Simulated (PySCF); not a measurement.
Frequency calculation of GaHS

- system: GaHS
- method: RKS PBE0-D4/def2-TZVP, density fitting (PySCF 2.14.0)

The geometry comes from this level: PBE0-D4/def2-TZVP.

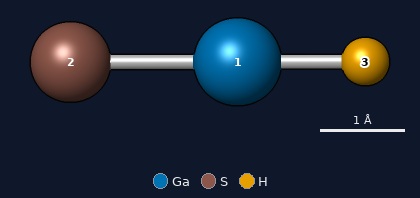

Fig. 1: The structure as given in the input (ball-and-stick view, seen on its broad side; atoms are numbered from 1 in the order of the input). Sticks mark near contacts. Bond lengths as drawn: Ga–H 1.53 Å and Ga–S 2.00 Å.

Results in brief

| quantity | value |
| --- | --- |
| outcome | converged |
| total energy | −63219.7808 eV |
| hardware | 4 threads of Arm Neoverse V2, 23 GiB of memory available, shared host |
| wall time | 20 s (CPU time 66 s) |
| peak memory | 1.3 GiB |

Input
```python
import json, numpy as np
from pyscf import gto, scf, dft, mp, cc
EV, BOHR = 27.211386245988, 0.529177210903
mol = gto.M(atom="""
Ga -0.847167 0.526459 -1.103411
S -0.043179 -0.984049 -2.146260
H -1.461721 1.682256 -0.304390
""", basis="def2-tzvp", charge=0, spin=0, max_memory=8670, verbose=0)
def mean_field(mol, dm=None):
    mf = dft.RKS(mol, xc="pbe0").density_fit()
    mf.conv_tol = 1e-9; mf.grids.level = 4
    mf.kernel(dm0=dm)
    if not mf.converged: mf = mf.newton().run(mf.mo_coeff, mf.mo_occ)
    assert mf.converged
    return mf
def d4(mol):
    from pyscf.dispersion.dftd4 import DFTD4Dispersion
    real = gto.M(atom=[(mol.atom_pure_symbol(i), mol.atom_coord(i)) for i in range(3)], unit='B', charge=mol.charge, spin=None, basis='def2-svp', verbose=0)
    r = DFTD4Dispersion(real, xc="pbe0", atm=True).get_dispersion(grad=True); return r["energy"], r["gradient"]
def energy_and_gradient(mol, dm=None):
    mf = mean_field(mol, dm); e, g = d4(mol)
    return mf, (mf.e_tot + e) * EV, (mf.nuc_grad_method().kernel()[:3] + g) * EV / BOHR
out = {}
from pyscf.hessian import thermo
mf = mean_field(mol); n = mol.natm; h = mf.Hessian().kernel(); x0 = mol.atom_coords()
for i in range(n):
    for a in range(3):
        g = []
        for s in (1, -1):
            x = x0.copy(); x[i, a] += s * 0.005; g.append(d4(mol.set_geom_(x, unit='B', inplace=False))[1])
        h[i, :, a, :] += (g[0] - g[1]) / 0.01
for i in range(n): h[i, i] -= h[i].sum(0)  # translational sum rule: the analytic Hessian lacks the grid's response
w = thermo.harmonic_analysis(mol, h, imaginary_freq=False)['freq_wavenumber']; r = w[w > 0] * 1.239842e-4; T = [298.15, 498.15, 698.15, 898.15]
print("Vibrations: " + " ".join(f"{a:.2f}" for a in w) + f" cm⁻¹, zero-point energy {r.sum() / 2:.6f} eV")
A = [r.sum() / 2 + 8.617333e-5 * t * np.log(1 - np.exp(-r / 8.617333e-5 / t)).sum() for t in T]
out.update(energy=(mf.e_tot + d4(mol)[0]) * EV, converged=True, hessian=(h.transpose(0, 2, 1, 3).reshape(3 * n, -1) * EV / BOHR**2).round(5).tolist(), temperatures=T, free_energy=A)
out['s2'] = mf.spin_square()[0]; out['nelec'] = mol.nelec
print(f"Total energy {out['energy']:.6f} eV, <S^2> {out['s2']:.4f}")
json.dump(out, open("out.json", "w"), default=float)
```

Command:
```bash
OMP_NUM_THREADS=4 python run.py
```

The program's output
```
Vibrations: 471.79 471.81 576.65 2083.49 cm⁻¹, zero-point energy 0.223403 eV
Total energy -63219.780757 eV, <S^2> 0.0000
```

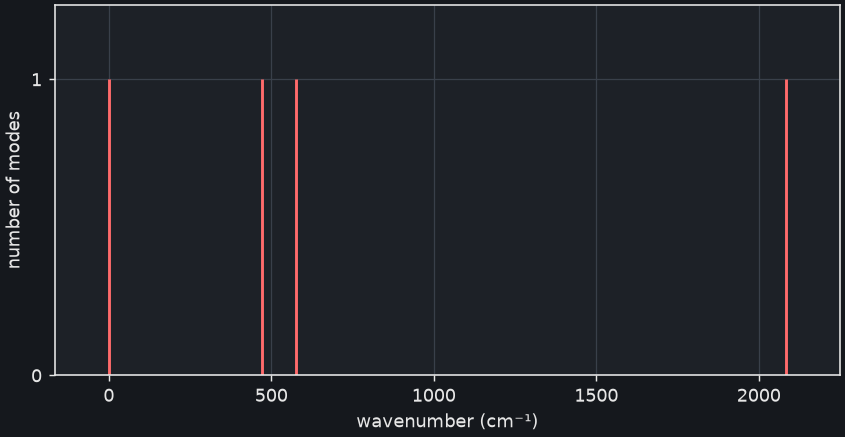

Fig. 2: Harmonic vibrational wavenumbers from the force constants; neighbouring modes closer than 9 cm⁻¹ are counted in one stick. 4 modes from 0 to 2083 cm⁻¹, none imaginary.
